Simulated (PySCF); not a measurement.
# NMR shielding calculation of C$_{2}$H$_{11}$BN$_{2}$Si

C$_{2}$H$_{11}$BN$_{2}$Si, computed with GIAO revPBE/pcSseg-1 NMR shielding, non-relativistic, gas phase (PySCF 2.14.0).

The geometry comes from this level: GFN2-xTB. It belongs to a series of runs on one base structure; here: revPBE/pcSseg-1; damp 0.3. Figures and captions count atoms from 1; the log counts them from 0 in places.

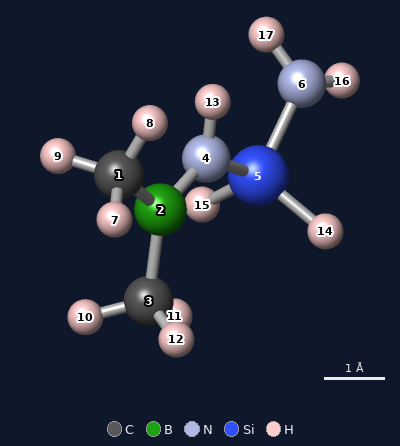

**Figure 1.** The structure (ball-and-stick view, seen at a tilt; atoms are numbered from 1 in the order of the input).

Input:
```
{"job": {"kind": "nmr", "xc": "revPBE", "basis": "pcSseg-1", "pop": true, "scf": {"damp": 0.3}}, "charge": 0, "multiplicity": 1}
C     -1.712130     1.687067     0.456080
B     -0.945524     0.328157     0.142427
C     -1.771509    -1.004040    -0.095489
N      0.451834     0.327008     0.065421
Si     1.587110    -0.949815    -0.259219
N      3.110726    -0.150330    -0.113931
H     -2.632675     1.528355     1.013224
H     -1.107261     2.402121     1.011554
H     -1.995310     2.175188    -0.476636
H     -2.541778    -0.864722    -0.852277
H     -1.152889    -1.844450    -0.398220
H     -2.291444    -1.292975     0.817183
H      0.900716     1.209263     0.269997
H      1.585502    -1.979061     0.781161
H      1.297656    -1.524503    -1.583651
H      3.938920    -0.721291    -0.134088
H      3.271060     0.686058    -0.653447
```

The first line tells a small driver script what to run in PySCF; the rest is the geometry in Å.

Launched with:
```bash
OMP_NUM_THREADS=1 python <driver script> task.json out
```

The program's output:
```
damping 0.30 in the first 6 cycles
final grid: 126632 points
cycle   1  E = -506.4426859137  dE =  3.150e-01  |g| = 8.465e-01  |ddm| = 3.559e+00
cycle   2  E = -506.4947988351  dE = -5.211e-02  |g| = 7.254e-01  |ddm| = 1.354e+00
cycle   3  E = -506.5148776301  dE = -2.008e-02  |g| = 6.826e-01  |ddm| = 1.169e+00
cycle   4  E = -506.5132016337  dE =  1.676e-03  |g| = 6.760e-01  |ddm| = 1.134e+00
cycle   5  E = -506.5084834645  dE =  4.718e-03  |g| = 7.175e-01  |ddm| = 1.131e+00
cycle   6  E = -506.1212032254  dE =  3.873e-01  |g| = 1.435e+00  |ddm| = 1.957e+00
cycle   7  E = -505.1489918245  dE =  9.722e-01  |g| = 2.729e+00  |ddm| = 2.939e+00
cycle   8  E = -506.5976410742  dE = -1.449e+00  |g| = 2.709e-01  |ddm| = 1.517e+00
cycle   9  E = -506.6149809558  dE = -1.734e-02  |g| = 7.787e-02  |ddm| = 3.010e-01
cycle  10  E = -506.6164186490  dE = -1.438e-03  |g| = 1.753e-02  |ddm| = 7.479e-02
cycle  11  E = -506.6164717499  dE = -5.310e-05  |g| = 1.039e-02  |ddm| = 2.184e-02
cycle  12  E = -506.6164947179  dE = -2.297e-05  |g| = 1.844e-03  |ddm| = 8.615e-03
cycle  13  E = -506.6164955602  dE = -8.423e-07  |g| = 3.621e-04  |ddm| = 2.267e-03
cycle  14  E = -506.6164955895  dE = -2.931e-08  |g| = 1.402e-04  |ddm| = 4.779e-04
cycle  15  E = -506.6164955948  dE = -5.247e-09  |g| = 2.860e-05  |ddm| = 1.637e-04
cycle  16  E = -506.6164955950  dE = -2.420e-10  |g| = 6.276e-06  |ddm| = 3.984e-05
converged SCF energy = -506.6164955950

GIAO shielding tensors (ppm)
atom      isotropic    diamagn.    paramagn.     s11        s22        s33       span
  0 C      173.749     251.438     -77.689    163.989    166.146    191.111     27.122
  1 B       48.522     191.469    -142.947     11.151     23.791    110.624     99.473
  2 C      175.836     252.563     -76.727    163.549    175.524    188.434     24.885
  3 N      143.844     323.862    -180.018     61.659    168.503    201.370    139.711
  4 Si     376.481     880.905    -504.424    354.232    358.513    416.696     62.464
  5 N      252.516     314.123     -61.607    212.354    255.801    289.394     77.040
  6 H       31.238      30.416       0.822     27.317     30.197     36.200      8.883
  7 H       31.703      31.834      -0.131     27.878     30.543     36.689      8.810
  8 H       31.321      30.531       0.789     28.462     28.921     36.579      8.117
  9 H       31.206      30.927       0.279     27.770     29.520     36.329      8.559
 10 H       31.516      33.433      -1.916     26.915     31.143     36.491      9.576
 11 H       31.277      30.964       0.313     27.853     29.250     36.729      8.876
 12 H       28.274      35.210      -6.936     22.446     29.631     32.745     10.300
 13 H       26.430      30.448      -4.019     23.046     25.174     31.069      8.024
 14 H       25.872      30.737      -4.865     22.011     25.288     30.317      8.306
 15 H       31.793      28.334       3.459     24.570     27.266     43.542     18.972
 16 H       31.813      31.295       0.518     24.706     29.354     41.380     16.674
```

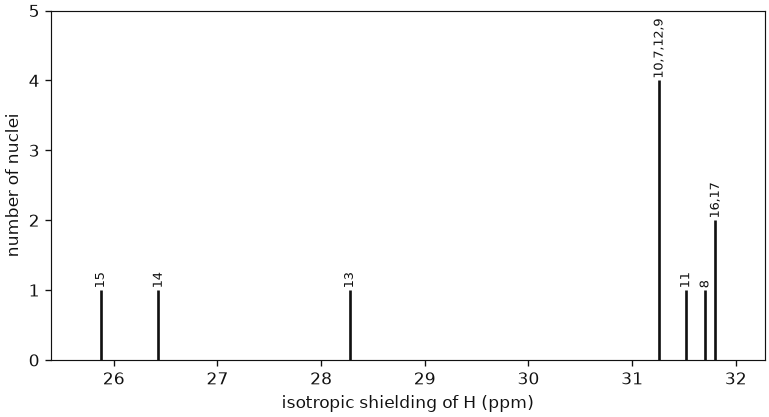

**Figure 2.** Isotropic shieldings of the hydrogen nuclei in this fixed geometry, labelled by atom number; shielding grows to the right, so chemical shift grows to the left. The least shielded is H15 (25.9 ppm), the most shielded H17 (31.8 ppm).

Results in brief:

```tsv
quantity	value
outcome	converged
total energy	−506.616496 hartree
HOMO	−6.01 eV
LUMO	−0.04 eV
dipole moment	2.05 D
isotropic shielding, C	173.7 to 175.8 ppm
isotropic shielding, B	48.5 ppm
isotropic shielding, N	143.8 to 252.5 ppm
isotropic shielding, Si	376.5 ppm
isotropic shielding, H	25.9 to 31.8 ppm
hardware	1 CPU thread, shared host
wall time	24 s
peak memory	0.63 GiB
```

Remarks:

Settings chosen away from the usual ones: revPBE/pcSseg-1; damp 0.3.

Hardware used: one thread of Intel Xeon 6975P-C. The machine was shared with other jobs.
